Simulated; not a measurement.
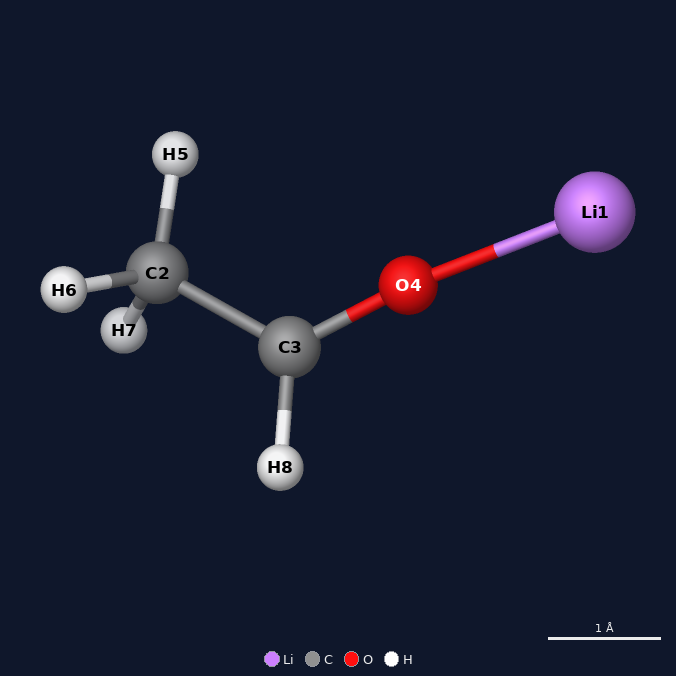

Source: calculation with the program.

The view is orthographic, and the bar gives the scale. Charge +1, singlet. Geometry: a pair of rigid molecules at a changed separation.

Give an XYZ file in the frame of the picture: x to the right, y up, z towards the viewer, origin at the mean of the atomic positions.

```xyz
8
C2H4LiO
Li   2.99   0.74   0.83
C   -0.94   0.20  -0.36
C    0.25  -0.47   0.19
O    1.31   0.09   0.42
H   -0.77   1.26  -0.54
H   -1.77   0.05   0.34
H   -1.23  -0.32  -1.28
H    0.17  -1.55   0.41
```

Run time: the PBE-D4/def2-TZVPPD run behind this (8 atoms in its input) took 1.5 s of wall time on 2 threads (processor not recorded). The program was a development build.
